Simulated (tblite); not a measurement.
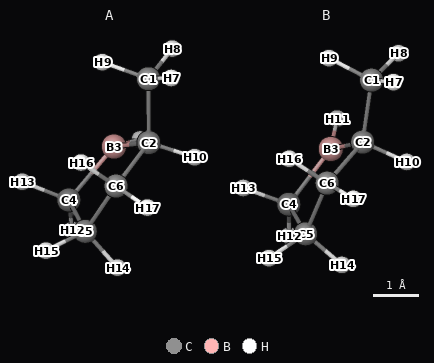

Two geometries of C5H11B, drawn at one scale. One is the start of a relaxation, the other its converged end. The picture is a ball-and-stick view, seen from a free direction.

Computed with GFN2-xTB geometry optimisation, gas phase in tblite 0.8.0. 

### Which geometry has the lower energy?

Structure B is the relaxed one. The energy falls by 11.0 kcal/mol in 81 geometry steps. H11 moves most after the best rigid fit: 0.65 Å. By element the largest moves are H 0.65 Å, C 0.15 Å, B 0.07 Å. Near-neighbour distances that change, for instance: C4–H13 1.130 → 1.095 Å, C6–H16 1.126 → 1.092 Å, C1–H8 1.115 → 1.087 Å, C1–H9 1.115 → 1.088 Å. Bond angles that change, for instance: C4–B3–H11 118.2° → 126.8°, C2–B3–H11 118.9° → 126.6°, C1–C2–B3 111.3° → 118.9°.

The GFN2-xTB geometry optimisation behind this (17 atoms in its input) took 0.68 s of wall time on one thread of Arm Neoverse N1, with a peak memory of 0.18 GiB. The host was shared with other jobs.
